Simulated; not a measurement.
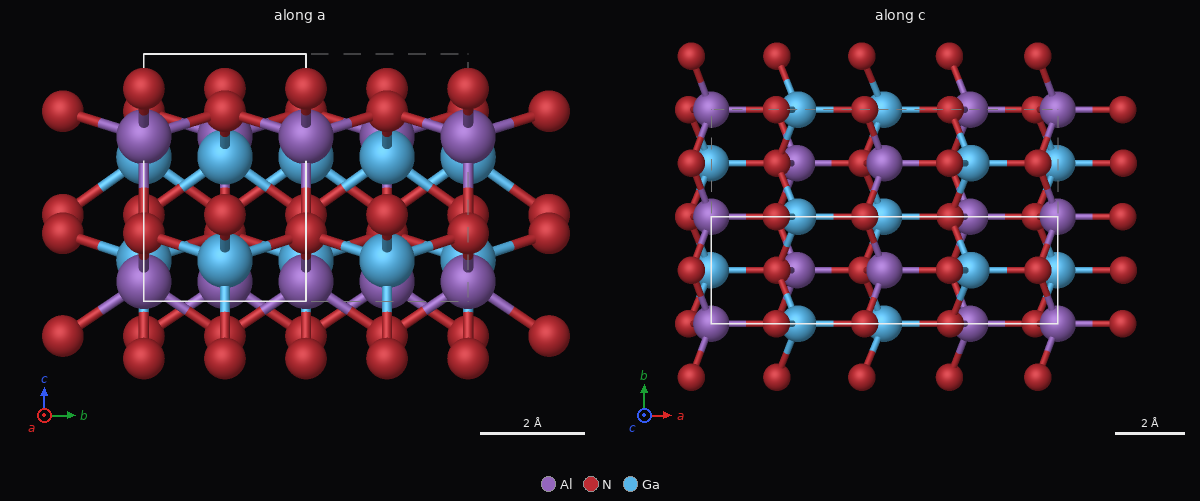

Shown here is a ball-and-stick view of the crystal, taken along the a axis and along the c axis. One conventional unit cell is drawn solid; the view covers 1×2×1 cells. A few atoms beyond the faces are included.

AlGaN₂, space group Cm (No. 8), a = 11.54 Å, b = 3.14 Å, c = 5.44 Å, α = 90.00°, β = 118.12°, γ = 90.00°.

Theory: difference of finished runs, DFT, PBE0, plane waves, PAW. Numerical settings: 420 eV cutoff.

Is the electronic structure metallic or gapped?

Answer. An insulator at this level, with a gap of 4.98 eV.

Origin of the cell: a structure type filled with these elements by a generator (whether the compound takes this form wasn't checked). Earlier steps of the study, as a rule a relaxation of our own, may have changed the cell and positions, so they can lie some per cent off the listed ones. The program was used for an electronic-structure calculation on it.
